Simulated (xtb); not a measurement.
# CH3NOSnZn: GFN2-xTB

Wanted: a structure relaxation of CH3NOSnZn. 

Program for the calculation: xtb 6.7.1.

6 further runs of the same task are left out: 6 set aside as unsound or not needed.

### 1 The structure to begin with

CH3NOSnZn has 8 atoms, charge 0, and is taken as a singlet. The shape comes from GFN2-xTB, which is rough for such elements, and wasn't checked as a minimum. The run starts from this shape.

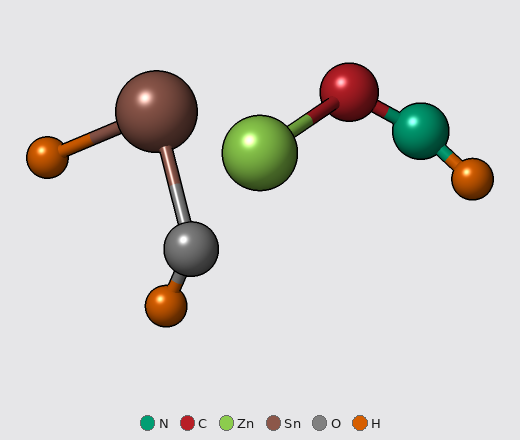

The structure, seen from a chosen angle (nitrogen teal, carbon red, zinc green, tin brown, oxygen grey, hydrogen orange).

### 2 A geometry optimisation at GFN2-xTB

The input, .CHRG:

```
0
```

The input, .UHF:

```
0
```

The input, coord:

```
$coord
     -2.403523760650      2.617213990823      2.681596959889  n
     -0.458749914014      1.539144133985      2.815351774990  c
      2.713079797125      2.565794542972     -0.037492166313  zn
      1.592793458663     -2.811326658345      0.575988522786  sn
      0.658928602396     -0.529463465598     -2.593554619743  o
     -3.528893462387      3.980273444516      2.008684384171  h
      1.416784367416     -6.128929842738     -1.327740472423  h
      0.009562014191     -1.232687248355     -4.122834383357  h
$end
```

On the command line:

```console
$ xtb coord --opt vtight --gfn 2 --parallel 1 > coord.out
```

The log of the run:

```text
* xtb version 6.7.1
[...]
          :  # basis functions                  29          :
[...]
          :  # electrons                        24          :
[...]
          :  Hamiltonian                  GFN2-xTB          :
[...]
          :  net charge                          0          :
          :  unpaired electrons                  0          :
[...]
   *** convergence criteria satisfied after 17 iterations ***
[...]
   *** GEOMETRY OPTIMIZATION CONVERGED AFTER 12 ITERATIONS ***
[...]
   *** convergence criteria satisfied after 3 iterations ***
[...]
         ::                     SUMMARY                     ::
         :::::::::::::::::::::::::::::::::::::::::::::::::::::
         :: total energy             -13.292394482158 Eh    ::
         :: gradient norm              0.000073471593 Eh/a0 ::
         :: HOMO-LUMO gap              2.450337455983 eV    ::
         ::.................................................::
         :: SCC energy               -13.412194643139 Eh    ::
         :: -> isotropic ES            0.036024272996 Eh    ::
         :: -> anisotropic ES         -0.000466513777 Eh    ::
         :: -> anisotropic XC          0.007571100220 Eh    ::
         :: -> dispersion             -0.006332325245 Eh    ::
         :: repulsion energy           0.119800160981 Eh    ::
         :: add. restraining           0.000000000000 Eh    ::
         :: total charge               0.000000000000 e     ::
         :::::::::::::::::::::::::::::::::::::::::::::::::::::
[...]
        12        2.0000           -0.3401839              -9.2569 (HOMO)
        13                         -0.2501357              -6.8065 (LUMO)
[...]
     #   Z          covCN         q      C6AA      α(0)
     1   7 n        1.772    -0.124    24.435     7.320
     2   6 c        1.792    -0.063    32.927     9.274
     3  30 zn       1.566     0.173   123.266    21.688
     4  50 sn       2.352     0.453   397.291    40.800
     5   8 o        1.791    -0.626    25.757     6.853
     6   1 h        0.861     0.187     1.175     1.698
     7   1 h        0.622    -0.254    18.614     6.994
     8   1 h        0.806     0.255     0.872     1.466
[...]
molecular dipole:
                 x           y           z       tot (Debye)
 q only:        0.099       1.064       1.023
   full:       -0.421       0.979       0.938       3.609
molecular quadrupole (traceless):
[...]
          | TOTAL ENERGY              -13.292394482158 Eh   |
          | GRADIENT NORM               0.000073471593 Eh/α |
          | HOMO-LUMO GAP               2.450337455983 eV   |
           -------------------------------------------------
[...]
```

Standard error:

```text
normal termination of xtb
```

Run time: 0.11 s. Hardware: 1 thread of Intel Xeon at 2.70GHz, shared host.

Step by step:

```tsv
step	energy from the first frame kept (eV)
0	0.0000
1	0.0001
2	0.0000
3	0.0001
4	-0.0001
5	-0.0001
6	-0.0002
7	-0.0002
8	-0.0002
9	-0.0002
10	-0.0002
11	-0.0002
```

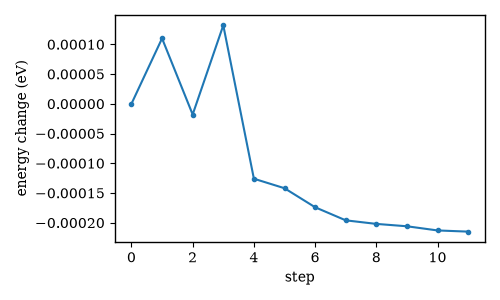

Energy along the run.

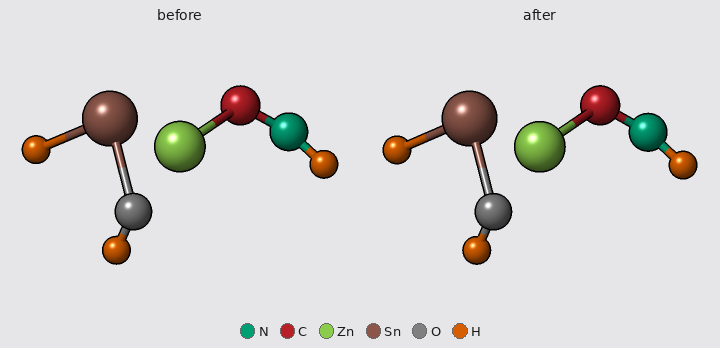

Before and after, at one scale.

After the run. Bond lengths: N1–C2 1.178 Å, C2–Zn3 2.324 Å, Zn3–Sn4 2.922 Å, Sn4–O5 2.124 Å, N1–H6 1.000 Å, Sn4–H7 2.026 Å, O5–H8 0.955 Å. Angles: N1–C2–Zn3 118.4°, C2–Zn3–Sn4 63.5°, Zn3–Sn4–O5 53.7°, C2–N1–H6 153.8°, Zn3–Sn4–H7 143.4°, O5–Sn4–H7 95.0°, Sn4–O5–H8 122.2°.

### 3 What came out

Level: GFN2-xTB.

```
                      quantity          value
       total energy at the end   -13.29239 Eh
                 dipole moment         3.61 D
                   HOMO energy       -9.26 eV
                   LUMO energy       -6.81 eV
                 HOMO–LUMO gap        2.45 eV
             dispersion energy  -16.63 kJ/mol
mean polarisability (D4 model)     96.1 bohr³
```

At the final geometry: Bond lengths: N1–C2 1.178 Å, C2–Zn3 2.324 Å, Zn3–Sn4 2.922 Å, Sn4–O5 2.124 Å, N1–H6 1.000 Å, Sn4–H7 2.026 Å, O5–H8 0.955 Å. Angles: N1–C2–Zn3 118.4°, C2–Zn3–Sn4 63.5°, Zn3–Sn4–O5 53.7°, C2–N1–H6 153.8°, Zn3–Sn4–H7 143.4°, O5–Sn4–H7 95.0°, Sn4–O5–H8 122.2°. The optimisation took 12 steps and changed the energy by -0.000 eV. Mulliken charges run from -0.63 on O5 to +0.45 on Sn4.
